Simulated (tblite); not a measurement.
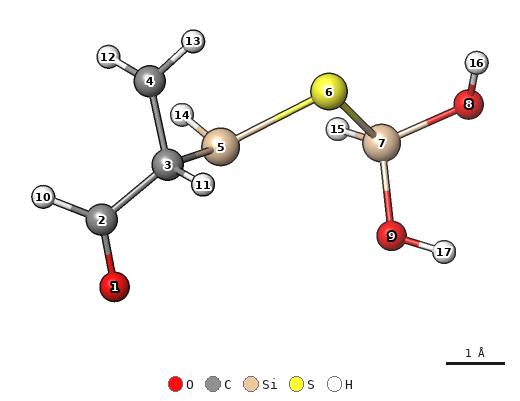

C3H8O3SSi2, before the relaxation. A ball-and-stick model, seen at a tilt.

Theory: GFN2-xTB geometry optimisation, gas phase in tblite 0.8.0.

```xyz
17

O    -3.3973   -0.8823   -0.0435
C    -3.0975    0.0956    0.6253
C    -1.7243    0.2001    1.2224
C    -1.3029    1.5207    1.7459
Si   -0.4389    0.3635    0.0176
S     1.5277    0.0444    0.7917
Si    2.2827   -0.6996   -1.0364
O     3.8972   -0.9435   -0.7697
O     1.5858   -2.1683   -1.3130
H    -3.8068    0.9067    0.8570
H    -1.5712   -0.6273    1.9013
H    -1.5400    2.4251    1.2231
H    -0.4287    1.5709    2.3969
H    -0.4445    1.4940   -0.9515
H     2.0565    0.2370   -2.1517
H     4.2046   -0.6117    0.0928
H     2.1907   -2.9132   -1.2315
```

### Predict the outcome.

The atom that moves furthest after the best rigid fit is H17 (2.85 Å). Largest moves by element: H 2.85 Å, S 2.01 Å, O 1.97 Å, C 1.40 Å, Si 1.27 Å. Among the contacts that change: C4–Si5 2.252 → 1.880 Å, C3–Si5 1.769 → 1.980 Å, S6–Si7 2.113 → 2.281 Å, C2–C3 1.501 → 1.404 Å. Bond angles that change, for instance: C4–C3–Si5 87.2° → 63.5°, Si7–O9–H17 114.2° → 135.3°, S6–Si7–H15 112.1° → 101.3°. Among other motions, torsion angles change about S6–Si7 by about 95°, Si7–O8 by about 50°, Si7–O9 by about 40°. The energy falls by 2.133 eV in 226 geometry steps.

The structure at the end:

```xyz
17

O    -1.7626   -1.6392   -0.2665
C    -1.8995   -0.5880    0.3806
C    -0.8512    0.0749    1.0389
C    -0.9647    1.4431    1.6797
Si   -0.3004    1.6198   -0.0705
S     1.6912    1.4368   -0.6463
Si    1.8958   -0.8154   -0.9442
O     2.4330   -1.3375    0.4883
O     0.5239   -1.4640   -1.3520
H    -2.8853   -0.0931    0.3934
H    -0.0029   -0.5344    1.3190
H    -1.9783    1.7772    1.8656
H    -0.3304    1.5887    2.5433
H    -1.2629    2.0389   -1.0661
H     2.8436   -0.8712   -2.0298
H     3.1965   -0.9558    0.9146
H    -0.3528   -1.6687   -0.8712
```

After the run, drawn alike:

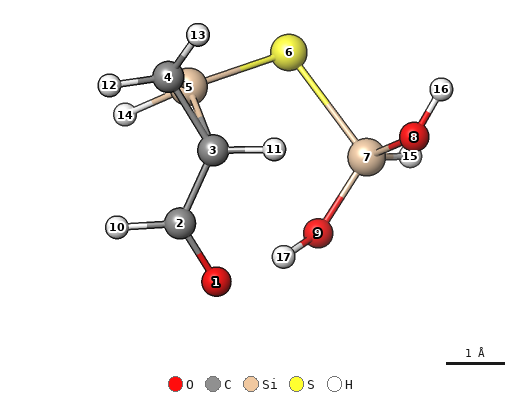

The GFN2-xTB geometry optimisation behind this (17 atoms in its input) needed 4.1 s of wall time on one thread of Arm Neoverse N1, with a peak memory of 0.18 GiB. The host was shared with other jobs.
